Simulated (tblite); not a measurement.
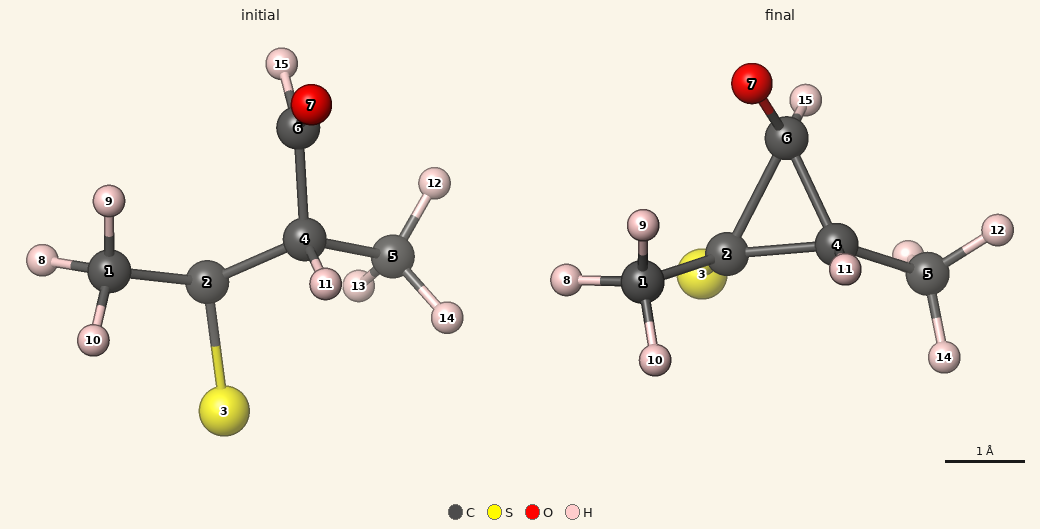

The structure of C₅H₈OS (charge −1, multiplicity 2) before (left) and after (right) a relaxation, at one scale.

A ball-and-stick model, seen at a tilt.

These are results of GFN2-xTB geometry optimisation, gas phase (tblite), not measurements. 

Question: What changed between the two?

Answer: Over 100 geometry steps the energy falls by 118.7 kJ/mol. The atom that moves furthest after the best rigid fit is S3 (2.03 Å). Largest moves by element: S 2.03 Å, O 1.27 Å, H 1.08 Å, C 0.64 Å. Some distances before and after: C2–C6 2.504 → 1.704 Å, C2–S3 1.780 → 1.716 Å, C1–H8 1.126 → 1.089 Å, C4–C6 1.483 → 1.513 Å. Bond angles that change, for instance: C2–C4–C6 114.5° → 68.9°, C2–C4–C5 106.9° → 119.8°, C4–C6–H15 123.8° → 113.1°. The run took 0.5 s on 1 thread of Arm Neoverse V2, on a shared host.
